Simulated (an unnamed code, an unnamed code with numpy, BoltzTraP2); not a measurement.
# CdSiN2 (invented, CuAu-ordered zincblende type): Seebeck coefficient, 600 K against p-type doping, fitted and tested on a withheld row

System: CdSiN2 (invented, CuAu-ordered zincblende type), 1 Cd, 1 Si and 2 N in the cell, space group P-4m2. Cell as run: a = 3.038, b = 3.038, c = 5.072 Å, angles 90.0, 90.0, 90.0°, 4 atoms. From the study “CdSiN2 (invented, CuAu-ordered zincblende type): band edges, effective masses and transport”.

Method: DFT PBEsol, scalar-relativistic, plane waves, PAW (unnamed code). Settings shared by all rows: cutoff 420 eV. Semilocal functionals usually give gaps that are too small, and light masses that are too light along with them. Spin–orbit coupling is left out, which can shift and split bands of the heavier elements. The structure was built on a prototype and is not known to exist; its stability against other structures was not tested.

Boltzmann transport in rigid bands with a constant relaxation time, without phonon drag. Mean of the diagonal.

Results; the value marked ? is withheld:

```csv
p-type doping (cm⁻³),"Seebeck coefficient, 600 K (μV/K)"
1.000e17,1058.8
1.000e18,866.7
3.000e18,772.1
1.000e19,?
3.000e19,573.8
1.000e20,470.4
3.000e20,376.4
1.000e21,275.1
```

**Question.** Fit the rows given and predict the Seebeck coefficient, 600 K at p-type doping = 1.000e19 cm⁻³.

**Law.** For a non-degenerate semiconductor the Seebeck coefficient moves by (k/e) ln 10 = 198 μV/K for each decade of carriers, a straight line in log10 n. Only rows with |S| over 200 μV/K (a picked bound, near the onset of degeneracy) and past any maximum of |S| are used. In symbols, S = c0 + c1 log10 n, with Seebeck coefficient, 600 K in μV/K.

**Fit.** Least squares on 7 rows: the means are 19.2044 for log10 n and 627.614 for the value; the sums about the means are Sxx = 12.39 and Sxy = -2435.98. So c1 = Sxy/Sxx = -196.608 and c0 = 627.614 − c1 × 19.2044 = 4403.35.

```csv
p-type doping (cm⁻³),log10 n,computed,fit,computed − fit
1.000e17,17,1058.8,1061.01,-2.21
1.000e18,18,866.7,864.41,2.29
3.000e18,18.477,772.1,770.62,1.48
3.000e19,19.477,573.8,574.02,-0.22
1.000e20,20,470.4,471.19,-0.79
3.000e20,20.477,376.4,377.41,-1.01
1.000e21,21,275.1,274.58,0.52
```

The slope is -197 μV/K a decade, 99 % of the non-degenerate 198.

**Prediction.** At p-type doping = 1.000e19 cm⁻³, log10 n = 19, so the law predicts 667.80 μV/K. The computed value is 668.4 μV/K, 0.60 above the prediction (0.1 % of it). The row lies between fitted rows, so this is an interpolation. The miss is smaller than the rms residual of the fit, 1.43.

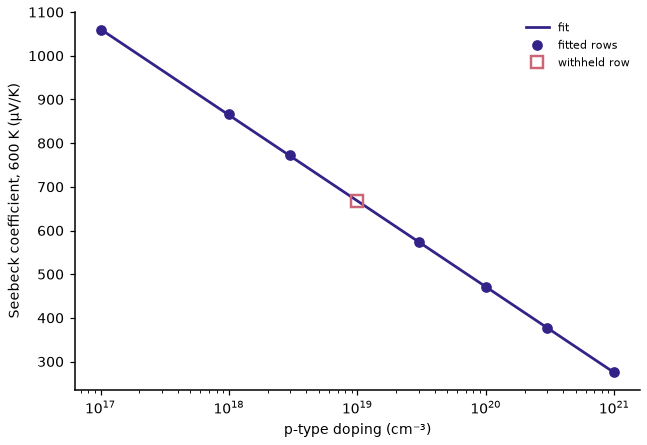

The rows, the fitted law and the withheld row.

Measured cost of this study's runs, whether or not they are used above (unnamed code, PBEsol, CdSiN2, 4 atoms, cutoff 420 eV), all on 2 threads of Arm Neoverse V2, shared host:

| run | k-mesh | dense mesh | runs | wall time |
| --- | --- | --- | --- | --- |
| SCF | 6×6×4 | – | 1 | 1.3 s |
| cell relaxation | 6×6×4 | – | 1 | 10 s |
| cell relaxation | 10×10×6 | – | 2 | 11 to 16 s each |
| SCF, dense-mesh levels and bands, from a saved state | 10×10×6 | 18×18×12 | 1 | 19 s |
| SCF and states at listed k-points, from a saved state | 10×10×6 | – | 1 | 10 s |

[Launcher and loader lines and one remark on files are left out of these logs.]

[Logs are printed without paths, hosts, clocks, repeated set-up lines and the standing remarks that a program may print on its own settings, such as how far it seeks lower states.]

[Hosts, paths, dates, database ids (printed as entryN), source tags and the programs' standing remarks are cut or masked in the printed files.]
